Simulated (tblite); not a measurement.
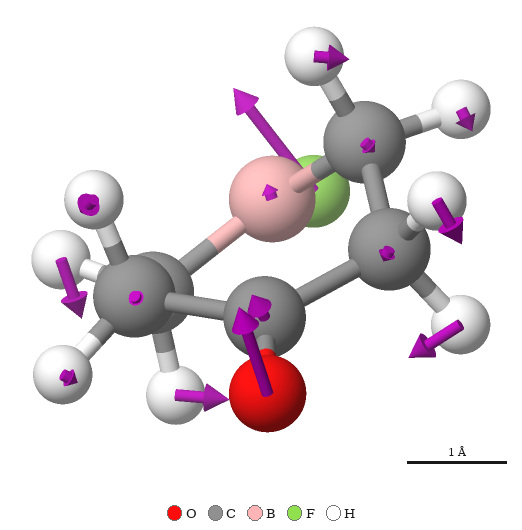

This is a relaxation of C$_{5}$H$_{8}$BFO. The starting structure is drawn; purple arrows show the displacements, magnified 2 times. The two geometries are superimposed by the best rigid fit.

The picture is a ball-and-stick view, seen from a free direction.

Theory: GFN2-xTB geometry optimisation, gas phase (tblite 0.8.0). 

**Describe the change and its energy.**

After 93 geometry steps the energy has fallen by 9.81 kcal/mol. The F atom moves most after the best rigid fit: 0.69 Å. By element the largest moves are F 0.69 Å, O 0.53 Å, H 0.33 Å, C 0.17 Å, B 0.08 Å. Some distances before and after: B–F 1.443 → 1.321 Å, C–H 1.121 → 1.095 Å, C–O 1.233 → 1.207 Å, B–C 1.595 → 1.578 Å. Among the angles between lasting bonds that change: C–C–C 121.8° → 117.1°, C–C–H 107.9° → 111.6°, H–C–H 109.3° → 105.7°. Groups turn about B–C by about 25°, B–C by about 20°, C–C by about 20°.

The GFN2-xTB geometry optimisation behind this (16 atoms in its input) needed 0.84 s on one thread of Arm Neoverse N1, with a peak memory of 0.18 GiB. The host was shared with other jobs.
